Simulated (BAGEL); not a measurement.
# PBE0/def2-SVP (density fitting with qzvpp-jkfit) run of CrO3 (SMILES [O]=[Cr](=[O])=[O])

What is the energy change on altering one bond length of CrO3 at PBE0/def2-SVP (density fitting with qzvpp-jkfit)? 

Program for the calculation: BAGEL 1.2.2.

8 further runs of the same task are left out: 7 that didn't finish, 1 set aside as unsound or not needed.

**1. Starting point**

CrO3: 4 atoms, total charge 0, spin state singlet. As SMILES, `[O]=[Cr](=[O])=[O]`. The coordinates come from a PBE0-D4/def2-TZVP relaxation.

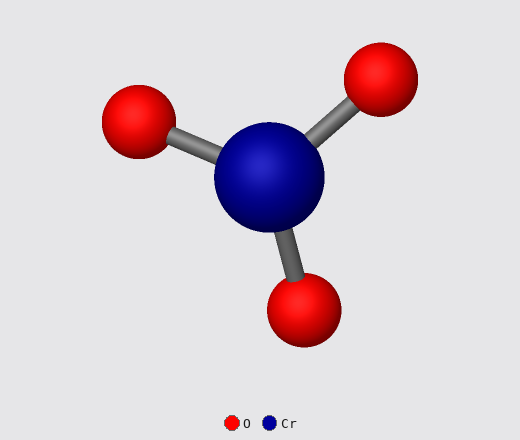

Viewed from a chosen angle; oxygen red, chromium blue.

**2. A single-point energy at PBE0/def2-SVP (density fitting with qzvpp-jkfit)**

Contents of calc.json:

```json
{ "bagel" : [

{
  "title" : "molecule",
  "basis" : "svp",
  "df_basis" : "qzvpp-jkfit",
  "angstrom" : "true",
  "geometry" : [
    { "atom" : "O", "xyz" : [      -1.163680,      -0.584640,       0.796540 ] },
    { "atom" : "Cr", "xyz" : [       0.035750,       0.194420,       0.166920 ] },
    { "atom" : "O", "xyz" : [       1.408990,      -0.550380,       0.205610 ] },
    { "atom" : "O", "xyz" : [      -0.281060,       0.940610,      -1.169070 ] }
  ]
},

{
  "title" : "ks",
  "xc_func" : "pbe0"
},

{
  "title" : "print",
  "file" : "orbitals.molden",
  "orbitals" : "true"
}

]}
```

On the command line:

```sh
$ BAGEL_NUM_THREADS=1 BAGEL calc.json > calc.out
```

The program printed:

```text
* using 1 threads per process

  ===============================================================
  ===============================================================

  *** Geometry ***

  { "atom" : "O", "xyz" : [     -2.199036,     -1.104809,      1.505242 ] },
  { "atom" : "Cr", "xyz" : [      0.067558,      0.367401,      0.315433 ] },
  { "atom" : "O", "xyz" : [      2.662605,     -1.040067,      0.388547 ] },
  { "atom" : "O", "xyz" : [     -0.531126,      1.777495,     -2.209222 ] },

  Number of auxiliary basis functions:      495

  Since a DF basis is specified, we compute 2- and 3-index integrals:
    o Being stored without compression. Storage requirement is 0.021 GB

  Number of basis functions:       73
  Number of electrons      :       48

    * METHOD: MOLECULE                             0.23

  *** Kohn-Sham DFT ***

    * Removing 6839 points whose weight is below 1.00e-10
    * Grid points: 52785

  === Nuclear Repulsion ===
   233.5388529447

       - DIIS with orbital gradients will be used.

  === KS iteration (pbe0 / svp) ===
      0      -1139.62945281          0.29937105           0.18
      1      -1185.49437016          0.22556382           0.15
      2      -1144.72180350          0.32260728           0.13
      3      -1244.85582592          0.14991637           0.13
      4      -1266.58795041          0.07164771           0.13
      5      -1268.57582450          0.04472198           0.13
      6      -1268.02643017          0.05125363           0.13
      7      -1268.22524962          0.05420840           0.13
      8      -1268.28690215          0.05354557           0.13
      9      -1268.66306651          0.04699388           0.13
     10      -1268.80335935          0.04577865           0.13
     11      -1269.12269586          0.02802250           0.13
     12      -1269.25824584          0.01545965           0.13
     13      -1269.29426060          0.01024398           0.13
     14      -1269.32065045          0.00225540           0.13
     15      -1269.32220158          0.00062968           0.13
     16      -1269.32234113          0.00010022           0.13
     17      -1269.32234520          0.00001347           0.13
     18      -1269.32234523          0.00001545           0.13
     19      -1269.32234532          0.00000617           0.13
     20      -1269.32234534          0.00000181           0.13
     21      -1269.32234534          0.00000300           0.13
     22      -1269.32234535          0.00000142           0.13
     23      -1269.32234535          0.00000100           0.13
     24      -1269.32234535          0.00000055           0.13
     25      -1269.32234535          0.00000044           0.14
     26      -1269.32234535          0.00000007           0.13
     27      -1269.32234535          0.00000007           0.13
     28      -1269.32234535          0.00000005           0.13
     29      -1269.32234535          0.00000004           0.14
     30      -1269.32234535          0.00000003           0.13
     31      -1269.32234535          0.00000001           0.13
     32      -1269.32234535          0.00000001           0.13
    * SCF iteration converged.

    * Permanent dipole moment:
           (   -0.152741,    -0.830683,    -0.713208) a.u.

    * METHOD: KS                                   4.60

    * METHOD: PRINT                                0.01

  ===============================================================
```

Wall time 5.1 s (1 thread of Arm Neoverse V1, shared host); peak memory 0.23 GiB.

**3. The distorted shape, same level**

Contents of input.json:

```json
{ "bagel": [

{
  "title": "molecule",
  "basis": "svp",
  "df_basis": "qzvpp-jkfit",
  "angstrom": "true",
  "geometry": [
    { "atom": "O", "xyz": [      -1.343603,      -0.701504,       0.890987 ] },
    { "atom": "Cr", "xyz": [       0.035750,       0.194420,       0.166920 ] },
    { "atom": "O", "xyz": [       1.408990,      -0.550380,       0.205610 ] },
    { "atom": "O", "xyz": [      -0.281060,       0.940610,      -1.169070 ] }
  ]
},

{
  "title": "ks",
  "xc_func": "pbe0"
},

{
  "title": "print",
  "file": "orbitals.molden",
  "orbitals": "true"
}

]}
```

On the command line:

```sh
$ BAGEL_NUM_THREADS=1 BAGEL input.json > input.out
```

The program printed:

```text
* using 1 threads per process

  ===============================================================
  ===============================================================

  *** Geometry ***

  { "atom" : "O", "xyz" : [     -2.539042,     -1.325650,      1.683721 ] },
  { "atom" : "Cr", "xyz" : [      0.067558,      0.367401,      0.315433 ] },
  { "atom" : "O", "xyz" : [      2.662605,     -1.040067,      0.388547 ] },
  { "atom" : "O", "xyz" : [     -0.531126,      1.777495,     -2.209222 ] },

  Number of auxiliary basis functions:      495

  Since a DF basis is specified, we compute 2- and 3-index integrals:
    o Being stored without compression. Storage requirement is 0.021 GB

  Number of basis functions:       73
  Number of electrons      :       48

    * METHOD: MOLECULE                             0.24

  *** Kohn-Sham DFT ***

    * Removing 6585 points whose weight is below 1.00e-10
    * Grid points: 53039

  === Nuclear Repulsion ===
   223.2445000961

       - DIIS with orbital gradients will be used.

  === KS iteration (pbe0 / svp) ===
      0      -1136.81877596          0.29136534           0.19
      1      -1184.66921474          0.21483589           0.14
      2      -1138.16585168          0.28457017           0.13
      3      -1247.42537858          0.14263042           0.13
      4      -1266.95519241          0.06056734           0.13
      5      -1262.13242719          0.09843548           0.13
      6      -1268.07897685          0.05143492           0.13
      7      -1268.09479125          0.04732844           0.13
      8      -1267.99266092          0.05394291           0.13
      9      -1269.01913432          0.02278987           0.13
     10      -1269.23952260          0.01070665           0.13
     11      -1269.19326515          0.01680695           0.13
     12      -1269.21093801          0.01592567           0.13
     13      -1269.17181173          0.01940827           0.13
     14      -1268.96383969          0.03184309           0.13
     15      -1269.27308336          0.00571837           0.13
     16      -1269.28055405          0.00239030           0.13
     17      -1269.28210898          0.00046239           0.13
     18      -1269.28215898          0.00018285           0.13
     19      -1269.28216962          0.00007806           0.13
     20      -1269.28217209          0.00001226           0.13
     21      -1269.28217240          0.00000930           0.13
     22      -1269.28217251          0.00000536           0.13
     23      -1269.28217252          0.00000509           0.13
     24      -1269.28217252          0.00000405           0.13
     25      -1269.28217250          0.00000952           0.13
     26      -1269.28217253          0.00000200           0.13
     27      -1269.28217253          0.00000039           0.13
     28      -1269.28217253          0.00000024           0.13
     29      -1269.28217253          0.00000014           0.13
     30      -1269.28217253          0.00000011           0.14
     31      -1269.28217253          0.00000006           0.14
     32      -1269.28217253          0.00000011           0.14
     33      -1269.28217253          0.00000003           0.14
     34      -1269.28217253          0.00000000           0.14
    * SCF iteration converged.

    * Permanent dipole moment:
           (   -0.446190,    -0.986430,    -0.521365) a.u.

    * METHOD: KS                                   4.88

    * METHOD: PRINT                                0.01

  ===============================================================
```

It took 5.4 s on 1 thread of Arm Neoverse V1, shared host; peak memory 0.23 GiB.

**4. Outcome**

Level: PBE0/def2-SVP (density fitting with qzvpp-jkfit).

```
                                                          quantity           value
                                         first shape: total energy  -1269.32235 Eh
                                        first shape: dipole moment          2.81 D
                                          first shape: HOMO energy        -9.30 eV
                                          first shape: LUMO energy        -5.22 eV
                                        first shape: HOMO–LUMO gap         4.08 eV
                                     distorted shape: total energy  -1269.28217 Eh
                                    distorted shape: dipole moment          3.05 D
                                      distorted shape: HOMO energy        -8.88 eV
                                      distorted shape: LUMO energy        -5.53 eV
                                    distorted shape: HOMO–LUMO gap         3.35 eV
energy change with the O1–Cr2 bond stretched from 1.563 to 1.797 Å        1.093 eV
```

What this shows: With the O1–Cr2 bond stretched from 1.563 to 1.797 Å the energy rises by 1.09 eV (105 kJ/mol). The first shape isn't relaxed at this level, so the change isn't measured from a minimum.
